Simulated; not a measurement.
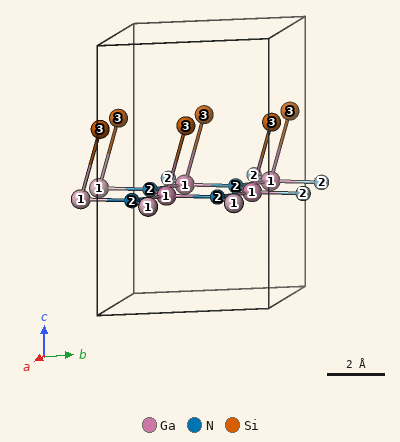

*The structure as given in the input (ball-and-stick view of the 2 × 2 repeat of the cell, with the vacuum cut short, seen slightly off an axis; neighbours outside the cell are drawn fainter; atoms are numbered from 1 in the order of the input).*

# Geometry relaxation of GaSiN (part 1 of 2)

System: GaSiN (slab, 3 atoms in the cell).
Method: DFT PBE+D3(BJ), scalar-relativistic, plane waves, PAW, PAW set soft_1, spin-polarised.

The input holds or restrains some coordinates. Figures and captions count atoms from 1; the log counts them from 0 in places.

Log
```
Engine: dft, aarch64-unknown-linux-gnu
Pseudopotentials: kind: paw
Pseudopotential: Ga, paw, valence charge 13, recommended cutoff 420 eV (normal), [file]
Pseudopotential: N, paw, valence charge 5, recommended cutoff 420 eV (normal), [file]
Pseudopotential: Si, paw, valence charge 4, recommended cutoff 420 eV (normal), [file]
Functional definition: PBE
  parameter kappa = 0.804
  parameter beta = 0.06672455060314922
  exchange = pbe_x(kappa = kappa, mu = beta*pi^2/3)
  correlation = pbe_c(beta = beta)
Crystal: 3 atoms, lattice volume = 138.021 Å³
Basis set: ecut = 420 eV, 2763 PW (Γ), exchange–correlation on 48×48×216 points (8 copies of the dense FFT grid, shifted against one another)
Bands: 16, of which v1, the nominal top of the filled ones, is band 11 counted from 1 (10 counted from 0)
Symmetry: 1 space group operations
k-points: 41 of 81 (time reversal used)
Non-local potential: Ga, projectors of the file, l = 0: 2, l = 1: 2, l = 2: 3, l = 3: 1
Non-local potential: N, projectors of the file, l = 0: 2, l = 1: 2, l = 2: 1
Non-local potential: Si, projectors of the file, l = 0: 2, l = 1: 2, l = 2: 1
PAW form: soft (Blöchl's): semilocal exchange-correlation on the pseudo side does not see the compensation charge
PAW one-centre angular grid: Ga, 590 points (default); XC on 64 Gauss nodes
PAW one-centre angular grid: N, 110 points (default); XC on 64 Gauss nodes
PAW one-centre angular grid: Si, 110 points (default); XC on 64 Gauss nodes
Initial density: superposition of atomic densities (neutral atoms: chi_scale 0, normalization atom)
Starting moments: Σ|m| = 2 μB on 1 of 3 sites
Initial wavefunctions: pseudopotential atomic-orbital guess
Functional: x = pbe(κ = 0.804, μ = 0.2195149727645171), c = pbe(β = 0.06672455060314922)
SCF iter   1: F=—  HF=-4803.872911 eV  |F-HF|=—  |Δ(HF+E_count)|=         —  Δρ=4.32e-2 (↑4.32e-2 ↓4.01e-2)  dr2=1.27e1  dr2_m=2.20e-1  M=0.661 μB ∫|m|=0.687 μB  β_m=0.30  ethr=3.10e-3  p=-0.000 e·Å  D=-5.25e-6 V/Å  ΔV_dip=0.00 eV  dr2_dipole=3.51e-1  V_vac-E_F(+/−)=5.66/5.66 eV  ⟨swp⟩=7.9  Hψ=8737  notcnv=0
efield: sawtooth ramp at fractional position 0.8239 (placed from the atoms, in the widest stretch of the axis that holds none; the zero of the levels goes with the place), width 0.0400; the density the first Hamiltonian is built on has a dipole p = -0.000 e·Å; the dipole correction subtracts the counter field D = -5.25e-6 V/Å, which shifts the + side's vacuum level by +0.00 eV against the − side's; the planar-averaged density in the ramp window peaks in size at 1.0e-5 e/Å³
preconditioner: auto → LDOS  [metal: Δε(μ)=0.029 eV  Ē_g=14.359 eV  σ=0.050 eV  W_gap=0.32  n_scr=8 (ndim 8)  ℏωp=14.8 eV  f_vac=0.550  D(μ)=1.84/eV (n_scr^D=6)]
spin=Collinear: LDOS preconditioning applied to the charge; magnetization (m = ρ↑ − ρ↓) channel mixes plain (no charge-response kernel on spin).
SCF iter   2: F=—  HF=-4802.393011 eV  |F-HF|=—  |Δ(HF+E_count)|=    1.48e0  Δρ=2.92e-2 (↑2.92e-2 ↓2.62e-2)  dr2=6.22e0  dr2_m=1.30e-1  M=0.556 μB ∫|m|=0.581 μB  β_m=0.30  ethr=3.10e-3  p=-0.056 e·Å  D=-7.40e-2 V/Å  ΔV_dip=1.15 eV  dr2_dipole=4.30e-1  V_vac-E_F(+/−)=5.44/4.29 eV  ⟨swp⟩=2.3  Hψ=3187  notcnv=0  defer=66  κ⁻¹=1.0e0(r=1)
SCF iter   3: F=—  HF=-4801.395164 eV  |F-HF|=—  |Δ(HF+E_count)|=   9.98e-1  Δρ=1.34e-2 (↑1.34e-2 ↓1.07e-2)  dr2=8.18e-1  dr2_m=8.03e-2  M=0.483 μB ∫|m|=0.489 μB  β_m=0.30  ethr=3.10e-3  p=-0.107 e·Å  D=-1.40e-1 V/Å  ΔV_dip=2.17 eV  dr2_dipole=2.52e-1  V_vac-E_F(+/−)=4.98/2.81 eV  ⟨swp⟩=3.7  Hψ=3496  notcnv=0  defer=69  κ⁻¹=2.2e-2(r=2)
SCF iter   4: F=—  HF=-4801.342943 eV  |F-HF|=—  |Δ(HF+E_count)|=   5.22e-2  Δρ=7.00e-3 (↑7.00e-3 ↓6.45e-3)  dr2=5.49e-2  dr2_m=4.86e-2  M=0.401 μB ∫|m|=0.406 μB  β_m=0.30  ethr=3.10e-3  p=-0.042 e·Å  D=-5.53e-2 V/Å  ΔV_dip=0.86 eV  dr2_dipole=2.00e-3  V_vac-E_F(+/−)=4.60/3.74 eV  ⟨swp⟩=2.2  Hψ=2307  notcnv=0  defer=63  κ⁻¹=1.5e-3(r=3)
SCF iter   5: F=—  HF=-4801.385248 eV  |F-HF|=—  |Δ(HF+E_count)|=   4.23e-2  Δρ=5.16e-3 (↑5.16e-3 ↓4.80e-3)  dr2=1.14e-2  dr2_m=2.82e-2  M=0.358 μB ∫|m|=0.362 μB  β_m=0.30  ethr=2.49e-4  p=-0.044 e·Å  D=-5.81e-2 V/Å  ΔV_dip=0.90 eV  dr2_dipole=6.15e-4  V_vac-E_F(+/−)=4.49/3.59 eV  ⟨swp⟩=2.3  Hψ=2120  notcnv=0  defer=63  κ⁻¹=1.1e-3(r=4)
SCF iter   6: F=—  HF=-4801.416217 eV  |F-HF|=—  |Δ(HF+E_count)|=   3.10e-2  Δρ=3.68e-3 (↑3.68e-3 ↓3.46e-3)  dr2=1.71e-3  dr2_m=1.56e-2  M=0.338 μB ∫|m|=0.341 μB  β_m=0.30  ethr=5.16e-5  p=-0.041 e·Å  D=-5.32e-2 V/Å  ΔV_dip=0.83 eV  dr2_dipole=9.05e-5  V_vac-E_F(+/−)=4.45/3.63 eV  ⟨swp⟩=2.4  Hψ=2160  notcnv=0  defer=63  κ⁻¹=7.2e-5(r=5)
SCF iter   7: F=—  HF=-4801.433278 eV  |F-HF|=—  |Δ(HF+E_count)|=   1.71e-2  Δρ=2.76e-3 (↑2.76e-3 ↓2.69e-3)  dr2=7.75e-4  dr2_m=9.25e-3  M=0.306 μB ∫|m|=0.309 μB  β_m=0.62  ethr=7.76e-6  p=-0.039 e·Å  D=-5.17e-2 V/Å  ΔV_dip=0.80 eV  dr2_dipole=7.79e-6  V_vac-E_F(+/−)=4.44/3.64 eV  ⟨swp⟩=2.1  Hψ=2084  notcnv=0  defer=60
Mixer restart at iter 7: flushing history
spin-set hold released at iteration 7 (site moments contracting): the magnetisation degrees of freedom join the quasi-Newton model from the next iteration; the mixer history was flushed
SCF iter   8: F=—  HF=-4801.452859 eV  |F-HF|=—  |Δ(HF+E_count)|=   1.96e-2  Δρ=1.88e-3 (↑1.88e-3 ↓1.74e-3)  dr2=9.20e-4  dr2_m=3.99e-3  M=0.214 μB ∫|m|=0.218 μB  β_m=0.60  ethr=3.52e-6  p=-0.039 e·Å  D=-5.12e-2 V/Å  ΔV_dip=0.79 eV  dr2_dipole=3.13e-5  V_vac-E_F(+/−)=4.46/3.66 eV  ⟨swp⟩=2.2  Hψ=1913  notcnv=0  defer=59
density mixer auto → msr1: a metal under ldos (density of states about μ 0.72 of a free-electron gas's, 8 screened modes)
SCF iter   9: F=—  HF=-4801.467210 eV  |F-HF|=—  |Δ(HF+E_count)|=   1.44e-2  Δρ=4.70e-4 (↑4.70e-4 ↓4.12e-4)  dr2=1.85e-3  dr2_m=8.38e-5  M=0.090 μB ∫|m|=0.092 μB  β_m=0.73  ethr=3.52e-6  p=-0.038 e·Å  D=-4.98e-2 V/Å  ΔV_dip=0.77 eV  dr2_dipole=8.37e-5  V_vac-E_F(+/−)=4.42/3.65 eV  ⟨swp⟩=3.3  Hψ=2829  notcnv=0  defer=60
SCF iter  10: F=—  HF=-4801.466964 eV  |F-HF|=—  |Δ(HF+E_count)|=   2.46e-4  Δρ=2.04e-4 (↑1.73e-4 ↓2.04e-4)  dr2=2.28e-4  dr2_m=2.85e-5  M=0.091 μB ∫|m|=0.092 μB  β_m=0.87  ethr=3.52e-6  p=-0.038 e·Å  D=-4.95e-2 V/Å  ΔV_dip=0.77 eV  dr2_dipole=7.31e-6  V_vac-E_F(+/−)=4.39/3.62 eV  ⟨swp⟩=2.1  Hψ=1981  notcnv=0  defer=64
SCF iter  11: F=—  HF=-4801.467118 eV  |F-HF|=—  |Δ(HF+E_count)|=   1.54e-4  Δρ=9.22e-5 (↑7.37e-5 ↓9.22e-5)  dr2=2.66e-5  dr2_m=5.47e-6  M=0.082 μB ∫|m|=0.082 μB  β_m=0.93  ethr=1.04e-6  p=-0.037 e·Å  D=-4.89e-2 V/Å  ΔV_dip=0.76 eV  dr2_dipole=2.03e-8  V_vac-E_F(+/−)=4.37/3.61 eV  ⟨swp⟩=2.0  Hψ=1758  notcnv=0  defer=64
SCF iter  12: F=—  HF=-4801.467156 eV  |F-HF|=—  |Δ(HF+E_count)|=   3.74e-5  Δρ=5.73e-5 (↑4.95e-5 ↓5.73e-5)  dr2=8.38e-6  dr2_m=1.97e-6  M=0.076 μB ∫|m|=0.076 μB  β_m=0.80  ethr=7.10e-8  p=-0.037 e·Å  D=-4.84e-2 V/Å  ΔV_dip=0.75 eV  dr2_dipole=1.40e-8  V_vac-E_F(+/−)=4.36/3.61 eV  ⟨swp⟩=11.6  Hψ=8791  notcnv=0
SCF iter  13: F=—  HF=-4801.467162 eV  |F-HF|=—  |Δ(HF+E_count)|=   6.09e-6  Δρ=3.39e-5 (↑2.90e-5 ↓3.39e-5)  dr2=7.59e-7  dr2_m=1.13e-6  M=0.073 μB ∫|m|=0.073 μB  β_m=0.90  ethr=3.81e-8  p=-0.037 e·Å  D=-4.83e-2 V/Å  ΔV_dip=0.75 eV  dr2_dipole=1.10e-7  V_vac-E_F(+/−)=4.35/3.60 eV  ⟨swp⟩=6.6  Hψ=6310  notcnv=0
SCF iter  14: F=—  HF=-4801.467169 eV  |F-HF|=—  |Δ(HF+E_count)|=   7.46e-6  Δρ=2.12e-5 (↑2.05e-5 ↓2.12e-5)  dr2=2.69e-7  dr2_m=4.73e-7  M=0.069 μB ∫|m|=0.069 μB  β_m=0.95  ethr=3.45e-9  p=-0.037 e·Å  D=-4.82e-2 V/Å  ΔV_dip=0.75 eV  dr2_dipole=4.24e-9  V_vac-E_F(+/−)=4.35/3.60 eV  ⟨swp⟩=6.2  Hψ=5916  notcnv=0
SCF iter  15: F=—  HF=-4801.467174 eV  |F-HF|=—  |Δ(HF+E_count)|=   4.62e-6  Δρ=1.08e-5 (↑1.08e-5 ↓1.08e-5)  dr2=9.99e-8  dr2_m=1.24e-7  M=0.065 μB ∫|m|=0.065 μB  β_m=0.98  ethr=1.22e-9  p=-0.037 e·Å  D=-4.81e-2 V/Å  ΔV_dip=0.75 eV  dr2_dipole=1.99e-9  V_vac-E_F(+/−)=4.35/3.60 eV  ⟨swp⟩=6.5  Hψ=5811  notcnv=0
SCF iter  16: F=—  HF=-4801.467175 eV  |F-HF|=—  |Δ(HF+E_count)|=   1.25e-6  Δρ=6.25e-6 (↑6.25e-6 ↓5.48e-6)  dr2=4.46e-8  dr2_m=3.89e-8  M=0.063 μB ∫|m|=0.063 μB  β_m=0.99  ethr=4.54e-10  p=-0.037 e·Å  D=-4.81e-2 V/Å  ΔV_dip=0.75 eV  dr2_dipole=2.85e-9  V_vac-E_F(+/−)=4.35/3.60 eV  ⟨swp⟩=5.6  Hψ=4995  notcnv=0
SCF iter  17: F=—  HF=-4801.467176 eV  |F-HF|=—  |Δ(HF+E_count)|=   5.77e-7  Δρ=2.48e-6 (↑2.47e-6 ↓2.48e-6)  dr2=2.47e-8  dr2_m=4.96e-9  M=0.061 μB ∫|m|=0.061 μB  β_m=0.90  ethr=2.03e-10  p=-0.037 e·Å  D=-4.81e-2 V/Å  ΔV_dip=0.75 eV  dr2_dipole=7.15e-9  V_vac-E_F(+/−)=4.35/3.60 eV  ⟨swp⟩=5.4  Hψ=4654  notcnv=0
SCF iter  18: F=-4801.467176 eV  HF=-4801.467176 eV  |F-HF|=1.31e-9  |Δ(HF+E_count)|=   6.41e-8  Δρ=1.23e-6 (↑1.23e-6 ↓1.00e-6)  dr2=3.87e-9  dr2_m=1.18e-9  M=0.060 μB ∫|m|=0.060 μB  ethr=1.12e-10  p=-0.037 e·Å  D=-4.81e-2 V/Å  ΔV_dip=0.75 eV  dr2_dipole=6.08e-11  V_vac-E_F(+/−)=4.35/3.60 eV  ⟨swp⟩=4.5  Hψ=4007  notcnv=0
SCF 1 converged in 18 iterations: F = -4801.467176 eV  dr2 = 3.87e-9
  greatest PAW one-centre occupation: 0.995 electrons in one spin orbital (limit 2), on the Ga atom at site 0 (counted from 0), in its partial waves of l = 2
relax step   1: F+E_penalty+E_count = -4801.46717559 eV  Δ(F+E_penalty+E_count) = +0.000e0 eV  max|allowed force component| = 2.811e-1 eV/Å  Δτ_max = 0.0000 Å  (18 SCF iters, dr2 threshold 1.56e-5 eV, accepted)
Initial density: handed on by an earlier stage of this run
Starting moments: Σ|m| = 2 μB on 1 of 3 sites; this step starts from the density that it was given
Initial wavefunctions: those handed on with the density
iter 1 solved again at ethr=6.23e-5 eV; its pass at ethr=3.10e-3 eV (dr2=1.37e-2 eV) is discarded
SCF iter   1: F=—  HF=-4801.471145 eV  |F-HF|=—  |Δ(HF+E_count)|=         —  Δρ=2.23e-3 (↑2.11e-3 ↓2.23e-3)  dr2=1.28e-2  dr2_m=4.79e-3  M=0.077 μB ∫|m|=0.118 μB  β_m=1.08  ethr=6.23e-5  p=-0.037 e·Å  D=-4.81e-2 V/Å  ΔV_dip=0.75 eV  dr2_dipole=9.64e-5  V_vac-E_F(+/−)=4.37/3.62 eV  ⟨swp⟩=1.7  Hψ=6336  notcnv=0  defer=66
efield: sawtooth ramp at fractional position 0.8239 (handed on by an earlier solve), width 0.0400; the density the first Hamiltonian is built on has a dipole p = -0.037 e·Å; the dipole correction subtracts the counter field D = -4.81e-2 V/Å, which shifts the + side's vacuum level by +0.75 eV against the − side's; the planar-averaged density in the ramp window peaks in size at 1.2e-5 e/Å³
preconditioner: auto → LDOS  [metal: Δε(μ)=0.007 eV  Ē_g=13.581 eV  σ=0.050 eV  W_gap=0.08  n_scr=8 (ndim 8)  ℏωp=14.8 eV  f_vac=0.559  D(μ)=3.33/eV (n_scr^D=10)]
spin=Collinear: LDOS preconditioning applied to the charge; magnetization (m = ρ↑ − ρ↓) channel mixes plain (no charge-response kernel on spin).
SCF iter   2: F=—  HF=-4801.492670 eV  |F-HF|=—  |Δ(HF+E_count)|=   2.15e-2  Δρ=9.90e-4 (↑8.18e-4 ↓9.90e-4)  dr2=7.00e-3  dr2_m=3.67e-4  M=0.083 μB ∫|m|=0.084 μB  β_m=0.35  ethr=5.82e-5  p=-0.037 e·Å  D=-4.82e-2 V/Å  ΔV_dip=0.75 eV  dr2_dipole=1.60e-4  V_vac-E_F(+/−)=4.37/3.63 eV  ⟨swp⟩=2.2  Hψ=1996  notcnv=0  defer=66
density mixer auto → msr1: a metal under ldos (density of states about μ 0.71 of a free-electron gas's, 8 screened modes)
SCF iter   3: F=—  HF=-4801.492951 eV  |F-HF|=—  |Δ(HF+E_count)|=   2.81e-4  Δρ=7.59e-4 (↑7.01e-4 ↓7.59e-4)  dr2=3.01e-3  dr2_m=3.73e-4  M=0.091 μB ∫|m|=0.092 μB  β_m=0.68  ethr=3.18e-5  p=-0.037 e·Å  D=-4.85e-2 V/Å  ΔV_dip=0.75 eV  dr2_dipole=1.68e-4  V_vac-E_F(+/−)=4.38/3.63 eV  ⟨swp⟩=2.0  Hψ=1753  notcnv=0  defer=66
SCF iter   4: F=—  HF=-4801.493768 eV  |F-HF|=—  |Δ(HF+E_count)|=   8.17e-4  Δρ=2.14e-4 (↑2.14e-4 ↓1.94e-4)  dr2=3.65e-4  dr2_m=2.47e-5  M=0.112 μB ∫|m|=0.113 μB  β_m=0.74  ethr=1.37e-5  p=-0.037 e·Å  D=-4.84e-2 V/Å  ΔV_dip=0.75 eV  dr2_dipole=4.78e-5  V_vac-E_F(+/−)=4.40/3.65 eV  ⟨swp⟩=2.0  Hψ=1738  notcnv=0  defer=66
SCF iter   5: F=—  HF=-4801.493942 eV  |F-HF|=—  |Δ(HF+E_count)|=   1.73e-4  Δρ=1.14e-4 (↑9.55e-5 ↓1.14e-4)  dr2=5.88e-5  dr2_m=1.00e-5  M=0.125 μB ∫|m|=0.126 μB  β_m=0.87  ethr=1.66e-6  p=-0.037 e·Å  D=-4.81e-2 V/Å  ΔV_dip=0.75 eV  dr2_dipole=9.54e-6  V_vac-E_F(+/−)=4.41/3.67 eV  ⟨swp⟩=2.0  Hψ=1735  notcnv=0  defer=66
SCF iter   6: F=—  HF=-4801.494007 eV  |F-HF|=—  |Δ(HF+E_count)|=   6.54e-5  Δρ=8.52e-5 (↑7.55e-5 ↓8.52e-5)  dr2=2.53e-5  dr2_m=3.13e-6  M=0.135 μB ∫|m|=0.136 μB  β_m=0.72  ethr=2.67e-7  p=-0.037 e·Å  D=-4.81e-2 V/Å  ΔV_dip=0.75 eV  dr2_dipole=2.53e-6  V_vac-E_F(+/−)=4.42/3.68 eV  ⟨swp⟩=2.0  Hψ=2234  notcnv=0  defer=66
iter 7 did not close the SCF: its close was put off for a magnetic moment that had not settled (scf_convergence_deferred on its scf_iter line)
SCF iter   7: F=-4801.494010 eV  HF=-4801.494007 eV  |F-HF|=3.13e-6  |Δ(HF+E_count)|=   1.27e-7  Δρ=4.16e-5 (↑3.83e-5 ↓4.16e-5)  dr2=3.53e-6  dr2_m=1.54e-6  M=0.139 μB ∫|m|=0.140 μB  β_m=0.84  ethr=2.24e-8  p=-0.037 e·Å  D=-4.81e-2 V/Å  ΔV_dip=0.74 eV  dr2_dipole=4.72e-7  V_vac-E_F(+/−)=4.43/3.68 eV  ⟨swp⟩=9.5  Hψ=7973  notcnv=0
iter 8 did not close the SCF: its close was put off for a magnetic moment that had not settled (scf_convergence_deferred on its scf_iter line)
SCF iter   8: F=-4801.494020 eV  HF=-4801.494019 eV  |F-HF|=6.37e-7  |Δ(HF+E_count)|=   1.23e-5  Δρ=2.51e-5 (↑2.51e-5 ↓1.63e-5)  dr2=1.15e-6  dr2_m=4.53e-7  M=0.144 μB ∫|m|=0.145 μB  β_m=0.90  ethr=1.61e-8  p=-0.037 e·Å  D=-4.81e-2 V/Å  ΔV_dip=0.75 eV  dr2_dipole=1.68e-7  V_vac-E_F(+/−)=4.43/3.68 eV  ⟨swp⟩=5.6  Hψ=6541  notcnv=0
iter 9 did not close the SCF: its close was put off for a magnetic moment that had not settled (scf_convergence_deferred on its scf_iter line)
SCF iter   9: F=-4801.494022 eV  HF=-4801.494022 eV  |F-HF|=1.38e-8  |Δ(HF+E_count)|=   2.39e-6  Δρ=1.47e-5 (↑1.47e-5 ↓7.63e-6)  dr2=5.06e-7  dr2_m=1.36e-7  M=0.145 μB ∫|m|=0.146 μB  β_m=0.95  ethr=5.24e-9  p=-0.037 e·Å  D=-4.82e-2 V/Å  ΔV_dip=0.75 eV  dr2_dipole=3.23e-8  V_vac-E_F(+/−)=4.43/3.68 eV  ⟨swp⟩=3.8  Hψ=5130  notcnv=0
iter 10 did not close the SCF: its close was put off for a magnetic moment that had not settled (scf_convergence_deferred on its scf_iter line)
SCF iter  10: F=-4801.494023 eV  HF=-4801.494023 eV  |F-HF|=6.19e-8  |Δ(HF+E_count)|=   8.37e-7  Δρ=6.85e-6 (↑6.85e-6 ↓5.31e-6)  dr2=8.40e-8  dr2_m=3.67e-8  M=0.147 μB ∫|m|=0.148 μB  β_m=0.98  ethr=2.30e-9  p=-0.037 e·Å  D=-4.81e-2 V/Å  ΔV_dip=0.75 eV  dr2_dipole=1.87e-8  V_vac-E_F(+/−)=4.43/3.68 eV  ⟨swp⟩=3.2  Hψ=4772  notcnv=0
iter 11 did not close the SCF: its close was put off for a magnetic moment that had not settled (scf_convergence_deferred on its scf_iter line)
SCF iter  11: F=-4801.494023 eV  HF=-4801.494023 eV  |F-HF|=9.58e-9  |Δ(HF+E_count)|=   2.66e-7  Δρ=3.11e-6 (↑2.91e-6 ↓3.11e-6)  dr2=4.14e-8  dr2_m=6.91e-9  M=0.148 μB ∫|m|=0.149 μB  β_m=0.99  ethr=3.82e-10  p=-0.037 e·Å  D=-4.81e-2 V/Å  ΔV_dip=0.75 eV  dr2_dipole=3.88e-10  V_vac-E_F(+/−)=4.43/3.68 eV  ⟨swp⟩=2.7  Hψ=4703  notcnv=0
SCF iter  12: F=-4801.494023 eV  HF=-4801.494023 eV  |F-HF|=3.07e-9  |Δ(HF+E_count)|=   3.29e-8  Δρ=1.42e-6 (↑1.42e-6 ↓1.33e-6)  dr2=1.18e-8  dr2_m=4.68e-10  M=0.148 μB ∫|m|=0.149 μB  ethr=1.88e-10  p=-0.037 e·Å  D=-4.81e-2 V/Å  ΔV_dip=0.75 eV  dr2_dipole=1.86e-9  V_vac-E_F(+/−)=4.43/3.68 eV  ⟨swp⟩=2.4  Hψ=4494  notcnv=0
the starting moments were not kept: the SCF closed with an absolute magnetisation of 1.4e-1 μB, where they sum to 2 μB in size (1 site). That is at most 0.1 of that sum.
SCF 2 converged in 12 iterations: F = -4801.494023 eV  dr2 = 1.18e-8
[... from here on the iterations of each SCF are left out, up to the last one ...]
```

Cost: the PBE+D3(BJ) relaxation behind this (3 atoms in its input) took 2 min on one thread of Arm Neoverse V2, with a peak memory of 0.47 GiB. Command: `dft run input.yaml --threads 1 --pin off --max-ram 3072MiB --backend cpu --events-out ev --progress --plain --runs-dir out`. The host was shared with other jobs. The program was a development build.
